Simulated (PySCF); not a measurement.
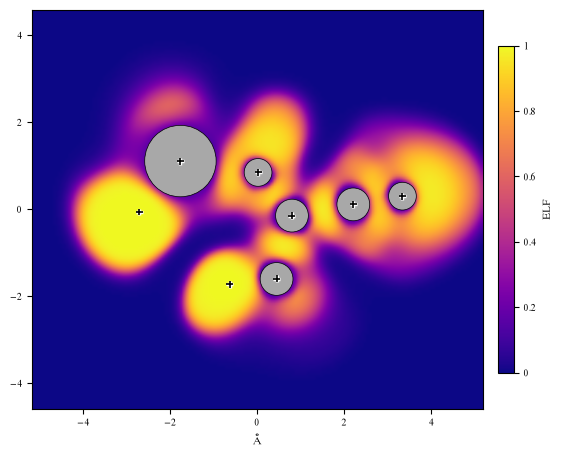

The ELF on a plane through atoms (crosses mark nuclei in the plane; grey discs cover the cores).

The calculation used PySCF, B3LYP/def2-SVPD, SCF density, gas phase.

Candidates:
A. C4H6GeN2O
B. Br4H2In2O2
C. C4ClCoO4

**Which candidate gave the map?**

Candidate A: C4H6GeN2O on the plane of atoms C1, C2 and C3, which holds C, N, Ge and H. C–N (1.15 Å): the ELF peaks at about 0.85 between the atoms; a multiple bond. C–C (1.43 Å): the ELF peaks at about 0.95 between the atoms, as expected for localised, covalent bonding.

Time and hardware: 3 timed runs behind this (TDDFT B3LYP/def2-SVPD; inputs of 10 to 14 atoms) needed 41 s to 10 min of wall time each, on one thread of Intel Xeon 6975P-C. The hosts were shared, so the times are rough.
